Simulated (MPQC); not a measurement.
# One shape, several levels: [C3H3]− (SMILES C#C[CH2-])

We compute a comparison of 5 runs (HF/STO-3G, HF/def2-SVP, PBE/3-21G, PBE0/def2-SVP, MP2/aug-cc-pVDZ) of [C3H3]−. 

The calculation is run with MPQC 2.3.1.

## (1) The structure to begin with

[C3H3]− has 6 atoms, charge -1, and is taken as a singlet. As SMILES, `C#C[CH2-]`. The shape is that of a GFN2-xTB optimisation.

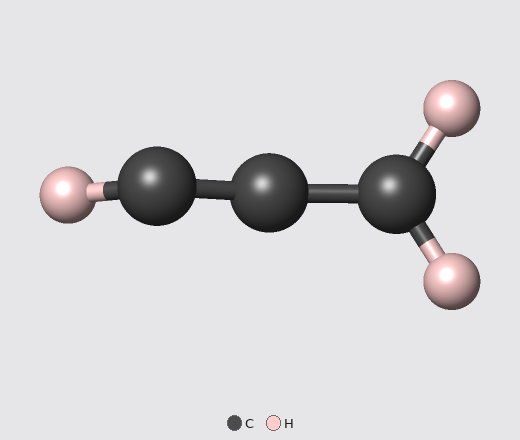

Viewed from a chosen angle; carbon dark grey, hydrogen pink.

## (2) Energy and forces at HF/STO-3G (run 1)

Contents of mol.in:

```
molecule<Molecule>: (
   symmetry = c1
   unit = bohr
   { atoms geometry } = {
      C  [ -2.11679562  -1.85650474  -0.86623156 ]
      C  [ -0.47793063  -0.26155699  -0.23871020 ]
      C  [ 1.54670304   0.90022773   0.75626840 ]
      H  [ -3.80507694  -1.60600264  -2.02270615 ]
      H  [ 3.34447509   1.03819664  -0.24719507 ]
      H  [ 1.50862506   1.78565891   2.61861239 ]
   }
)
basis<GaussianBasisSet>: (
   name = "STO-3G"
   molecule = $:molecule
   basisdir = "."
   puream = yes
)
mpqc: (
   checkpoint = no
   savestate = no
   restart = no
   do_energy = yes
   do_gradient = yes
   optimize = no
   mole<CLHF>: (
      molecule = $:molecule
      basis = $:basis
      total_charge = -1
      memory = 1000000000
      print_evals = yes
      print_npa = yes
      maxiter = 120
      value_accuracy = 1e-08
      guess_wavefunction<CLHF>: (
         molecule = $:molecule
         total_charge = -1
         memory = 1000000000
         value_accuracy = 1e-3
         basis<GaussianBasisSet>: (
            name = "STO-3G"
            molecule = $:molecule
         )
      )
   )
)
```

The basis set STO-3G is read from a file made from the Basis Set Exchange's data (not shown).

Launch:

```console
$ mpqc mol.in > mol.out
```

Standard output:

```text
MPQC: Massively Parallel Quantum Chemistry
[...]
      CLSCF::init: total charge = -1
[...]
      nbasis = 18
[...]
      iter     1 energy = -113.2651267358 delta = 3.90965e-01
[...]
  LUMO is    12   A =   0.664682
  total scf energy = -113.6264870101
[...]
Value of the MolecularEnergy: -113.6264870101
  Gradient of the MolecularEnergy:
      1   -0.0102118813
      2   -0.0118860003
      3   -0.0027761511
      4    0.0020886997
      5    0.0210977453
      6   -0.0046360598
      7    0.0038726217
      8   -0.0038072210
      9    0.0040847669
     10   -0.0057317280
     11   -0.0078343974
     12   -0.0019567033
[...]
      symmetry = c1
[...]
```

Run time: 0.18 s. Hardware: 1 thread of Arm Neoverse V2, shared host.

## (3) Energy and forces at HF/def2-SVP (run 2)

Contents of mol.in:

```
% emacs should use -*- KeyVal -*- mode
molecule<Molecule>: (
  symmetry = c1
  unit = bohr
  { atoms geometry } = {
    C  [ -2.11679562  -1.85650474  -0.86623156 ]
    C  [ -0.47793063  -0.26155699  -0.23871020 ]
    C  [ 1.54670304   0.90022773   0.75626840 ]
    H  [ -3.80507694  -1.60600264  -2.02270615 ]
    H  [ 3.34447509   1.03819664  -0.24719507 ]
    H  [ 1.50862506   1.78565891   2.61861239 ]
  }
)
basis<GaussianBasisSet>: (
  name = "def2-SVP"
  molecule = $:molecule
  basisdir = "."
  puream = yes
)
mpqc: (
  checkpoint = no
  savestate = no
  restart = no
  do_energy = yes
  do_gradient = yes
  optimize = no
  mole<CLHF>: (
    molecule = $:molecule
    basis = $:basis
    total_charge = -1
    memory = 1000000000
    print_evals = yes
    print_npa = yes
    maxiter = 120
    value_accuracy = 1e-08
    guess_wavefunction<CLHF>: (
      molecule = $:molecule
      total_charge = -1
      memory = 1000000000
      value_accuracy = 1e-3
      basis<GaussianBasisSet>: (
        name = "STO-3G"
        molecule = $:molecule
      )
    )
  )
)
```

The basis set def2-SVP is read from a file made from the Basis Set Exchange's data (not shown).

Launch:

```console
$ mpqc mol.in > mol.out
```

Standard output:

```text
MPQC: Massively Parallel Quantum Chemistry
[...]
      CLSCF::init: total charge = -1
[...]
      nbasis = 18
[...]
      iter     1 energy = -113.2651267358 delta = 3.90965e-01
[...]
  LUMO is    12   A =   0.400963
  total scf energy = -115.1258432292
[...]
Value of the MolecularEnergy: -115.1258432292
  Gradient of the MolecularEnergy:
      1    0.0252454958
      2    0.0131078860
      3    0.0131971575
      4   -0.0165750452
      5    0.0105561890
      6   -0.0137125170
      7   -0.0103854059
      8   -0.0187635809
      9   -0.0012210889
     10   -0.0032820263
     11   -0.0054436545
     12   -0.0009329559
[...]
      symmetry = c1
[...]
```

It took 3.9 s on 1 thread of Arm Neoverse V2, shared host; peak memory 0.22 GiB.

Runs 3 to 4 aren't shown in full; the table further down has their settings and results.

## (4) Energy and gradient at MP2/aug-cc-pVDZ (run 5)

Contents of input.in:

```
% emacs should use -*- KeyVal -*- mode
molecule<Molecule>: (
   symmetry = c1
   unit = bohr
   { atoms geometry } = {
      C  [ -2.11679562    -1.85650474    -0.86623156 ]
      C  [ -0.47793063    -0.26155699    -0.23871020 ]
      C  [ 1.54670304     0.90022773     0.75626840 ]
      H  [ -3.80507694    -1.60600264    -2.02270615 ]
      H  [ 3.34447509     1.03819664    -0.24719507 ]
      H  [ 1.50862506     1.78565891     2.61861239 ]
   }
)
basis<GaussianBasisSet>: (
   name = "aug-cc-pVDZ"
   molecule = $:molecule
   basisdir = "."
   puream = yes
)
mpqc: (
   checkpoint = no
   savestate = no
   restart = no
   do_energy = yes
   do_gradient = yes
   optimize = no
   mole<MBPT2>: (
      molecule = $:molecule
      basis = $:basis
      memory = 1000000000
      method = mp
      nfzc = 3
      reference<CLHF>: (
         molecule = $:molecule
         basis = $:basis
         total_charge = -1
         memory = 1000000000
         print_evals = yes
         maxiter = 120
         value_accuracy = 1e-08
         guess_wavefunction<CLHF>: (
            molecule = $:molecule
            total_charge = -1
            memory = 1000000000
            value_accuracy = 1e-3
            basis<GaussianBasisSet>: (
               name = "STO-3G"
               molecule = $:molecule
            )
         )
      )
   )
)
```

The basis set aug-cc-pVDZ is read from a file made from the Basis Set Exchange's data (not shown).

Launch:

```console
$ mpqc input.in > input.out
```

Standard output:

```text
MPQC: Massively Parallel Quantum Chemistry
[...]
      CLSCF::init: total charge = -1
[...]
      nbasis = 18
[...]
      iter     1 energy = -113.2651267358 delta = 3.90965e-01
[...]
  LUMO is    12   A =   0.156081
  total scf energy = -115.2397391919
[...]
  MP2 correlation energy [au]:         -0.423613442140
  MP2 energy [au]:                   -115.663352634057
[...]
Value of the MolecularEnergy: -115.6633526341
  Gradient of the MolecularEnergy:
      1    0.0466964365
      2    0.0366492121
      3    0.0205762251
      4   -0.0183927415
      5   -0.0091279840
      6   -0.0095344141
      7   -0.0316852412
      8   -0.0257414011
      9   -0.0131018218
     10    0.0030366279
     11   -0.0003771522
     12    0.0018613761
[...]
        symmetry = c1
[...]
```

Run time: 66 s. Hardware: 1 thread of Arm Neoverse V2, shared host; peak memory 0.51 GiB.

## (5) The series

| run | level | starting guess | integration grid | energy (Eh) | HOMO energy (eV) | LUMO energy (eV) | HOMO–LUMO gap (eV) | wall time |
| --- | --- | --- | --- | --- | --- | --- | --- | --- |
| 1 | HF/STO-3G | STO-3G | – | -113.626487 | 2.94 | 18.09 | 15.15 | 0.18 s |
| 2 | HF/def2-SVP | STO-3G | – | -115.125843 | -0.98 | 10.91 | 11.89 | 3.9 s |
| 3 | PBE/3-21G | huckel STO-3G | xfine | -115.201009 | 3.26 | 7.32 | 4.06 | 8.7 s |
| 4 | PBE0/def2-SVP | STO-3G | xfine | -115.780160 | 1.51 | 7.51 | 6.00 | 24 s |
| 5 | MP2/aug-cc-pVDZ | STO-3G | – | -115.663353 | -1.47 | 4.25 | 5.72 | 66 s |

## (6) Results

| quantity | value |
| --- | --- |
| run 5: total energy | -115.66335 Eh |
| run 5: HOMO energy (Hartree–Fock orbitals) | -1.47 eV |
| run 5: LUMO energy (Hartree–Fock orbitals) | 4.25 eV |
| run 5: HOMO–LUMO gap (to an unbound level, set by the basis) | 5.72 eV |
| run 5: correlation energy (3 core orbitals frozen) | -423.6 mEh |
| run 5: largest force on an atom | 3.231 eV/Å |

**Reading.** Over runs 1, 2, 3, 4 the HOMO–LUMO gap runs from 4.06 eV (PBE/3-21G) to 15.15 eV (HF/STO-3G). The two ends differ in method and basis. The empty levels of an anion lie above zero and hang on the basis. Totals of different functionals can't be ranked against each other. In runs 1, 3, 4 the HOMO lies above zero, so the outermost electron may be held by the basis alone. In run 1 the basis is minimal, so the values are rough. All runs together took 1.7 min, the longest 66 s.
